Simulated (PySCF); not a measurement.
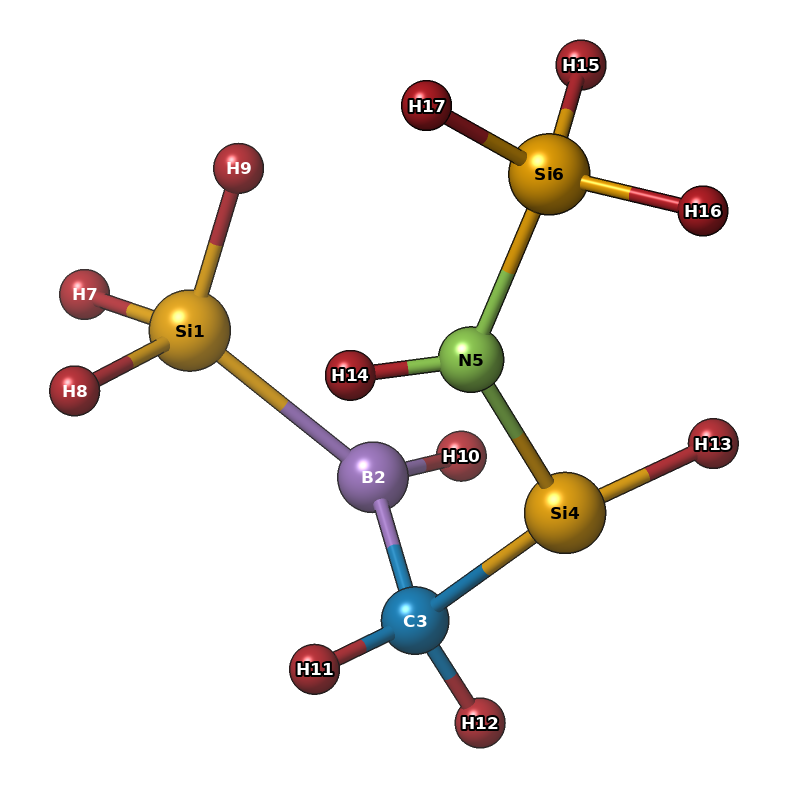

The species is neutral and a spin doublet. The geometry was computed by an optimisation with GFN2-xTB. No frequency run is at hand to confirm it as a minimum. Method: UKS B3LYP, pcH-1 on B C H N Si, non-relativistic (PySCF 2.14.0). Fermi-contact and spin-dipolar terms alone, no spin-orbit part.

> Which nucleus has the largest dipolar (anisotropic) hyperfine coupling?

29Si at Si4: principal values −124.5, 61.4, 63.0 MHz.

List the isotropic and dipolar parts for the nuclei with the largest dipolar parts, one of each equivalent set.

| atom | isotope | a_iso (MHz) | dipolar part (MHz) |
| --- | --- | --- | --- |
| Si4 | 29Si | −551.9 | −124.5, 61.4, 63.0 |
| B2 | 11B | 25.3 | −8.7, −7.7, 16.4 |
| N5 | 14N | 14.5 | −6.9, −6.5, 13.4 |
| H14 | 1H | −9.5 | −7.8, −3.0, 10.8 |
| H13 | 1H | 74.7 | −7.4, 0.7, 6.7 |
| C3 | 13C | 12.4 | −3.7, −3.0, 6.7 |
| H12 | 1H | 13.7 | −3.9, −1.7, 5.6 |
| H11 | 1H | 13.3 | −3.7, −1.7, 5.4 |

The geometry is semi-empirical. Around B, Si such bond lengths and angles can be off by a tenth of an ångström or more and by several degrees, and values that hang on the shape move with them.

Time and hardware: the PySCF run behind this (17 atoms in its input) took 1.7 min on one thread of Arm Neoverse V2, with a peak memory of 0.96 GiB. The host was shared, so the time is rough.
